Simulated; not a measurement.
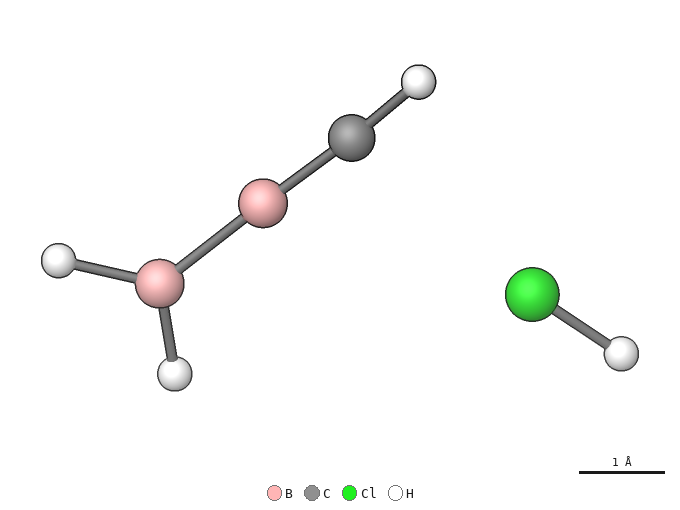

Starting geometry of the run.

Input file:

```yaml
crystal:
  periodic: [false, false, false]
  atoms:
    - {symbol: B, position_ang: [-0.667123, 1.621279, -0.829107]}
    - {symbol: B, position_ang: [-0.401614, 0.018247, -0.817337]}
    - {symbol: C, position_ang: [-0.164891, -1.321588, -0.772599]}
    - {symbol: Cl, position_ang: [1.152125, -1.248322, 1.949926]}
    - {symbol: H, position_ang: [-1.223603, 2.207025, -1.759930]}
    - {symbol: H, position_ang: [-0.321465, 2.369322, 0.084579]}
    - {symbol: H, position_ang: [1.746818, -1.384062, 3.133125]}
    - {symbol: H, position_ang: [-0.005322, -2.396588, -0.798105]}
basis:
  gaussian: {orbitals: def2-TZVPD}
total_charge: -1
hamiltonian: {xc: pbe0, dispersion: d4}
relax: {f_tol: 0.005, max_steps: 200}
```

It was started with:

```sh
dft run in.yaml --threads 2 --pin off --events-out ev --progress --plain --max-ram 4352MiB
```

Result (its end):

```
mean field -14968.97425550 eV, -550.0996575544 hartree, gradient 2.4e-5 eV, S^2 0.000000; 1 other end points of the search recorded, 0 dependent functions left out
the calculation of the forces begins
reference -14968.97430651 eV, -550.0996594291 hartree; 19, 19 occupied and 174, 174 virtual orbitals, 1016 factors
Total energy: -14969.10146935 eV, -550.1043325774 hartree
Atom 0 at    -0.648342     1.587918    -0.809724 Å, force    -0.003217    -0.002085     0.002809 eV/Å
Atom 1 at    -0.413525    -0.007224    -0.850689 Å, force    -0.000031    -0.002455    -0.004056 eV/Å
Atom 2 at    -0.208320    -1.330065    -0.864346 Å, force     0.001522     0.004607     0.002491 eV/Å
Atom 3 at     1.175778    -1.191255     2.018837 Å, force     0.001276    -0.000708     0.003768 eV/Å
Atom 4 at    -1.195805     2.206424    -1.699750 Å, force     0.002859    -0.002550     0.000959 eV/Å
Atom 5 at    -0.294621     2.286661     0.117248 Å, force     0.000462     0.000314    -0.001492 eV/Å
Atom 6 at     1.751157    -1.296744     3.170202 Å, force    -0.000739     0.000766    -0.002578 eV/Å
Atom 7 at    -0.051398    -2.390402    -0.891225 Å, force    -0.002132     0.002112    -0.001901 eV/Å
Dipole moment:     0.726598    -0.471591     1.335577 e Å
```

The PBE0-D4/def2-TZVPD run behind this (8 atoms in its input) took 64 s (wall time) on 2 threads of Arm Neoverse V2. The host was shared with other jobs. The program was a development build.
